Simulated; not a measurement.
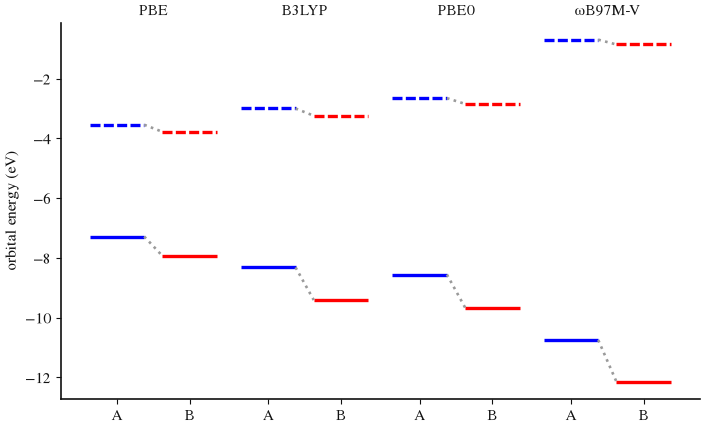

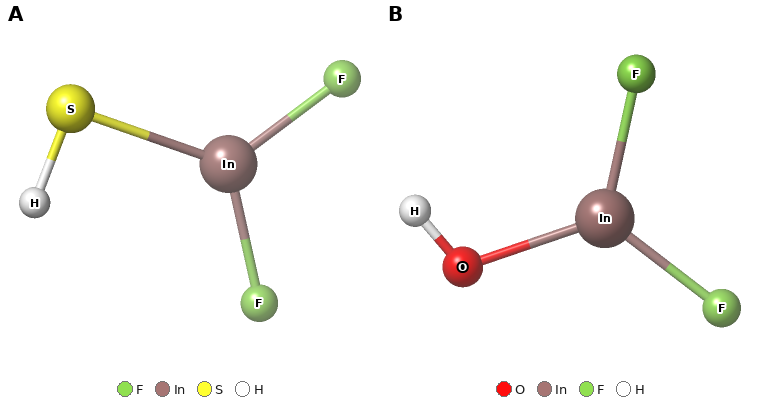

One change: A, InHSF₂ (SMILES [F][In]([F])[SH]), becomes B, InHOF₂ (SMILES [OH][In]([F])[F]). SH on In is replaced by OH. HOMO (solid) and LUMO (dashed) computed in def2-TZVPP at PBE0-D4/def2-TZVP geometries, both minima by their frequencies, gas phase.

What does the change do to HOMO and LUMO?

Answer. PBE: the HOMO falls by 0.65 eV, the LUMO falls by 0.24 eV, and the separation goes from 3.74 to 4.16 eV. B3LYP: the HOMO falls by 1.09 eV, the LUMO falls by 0.24 eV, and the separation goes from 5.32 to 6.17 eV. PBE0: the HOMO falls by 1.11 eV, the LUMO falls by 0.19 eV, and the separation goes from 5.91 to 6.82 eV. ωB97M-V: the HOMO falls by 1.40 eV, the LUMO falls by 0.16 eV, and the separation goes from 10.06 to 11.29 eV.

Do the functionals agree on the effect?

Answer. They agree on the direction for both levels; the HOMO shift lies between −1.40 and −0.65 eV and the LUMO shift between −0.24 and −0.16 eV, while the separations themselves differ by up to 7.1 eV between functionals.

Caveats: core potentials past krypton; spin-orbit coupling is left out, and with In it can shift these values.
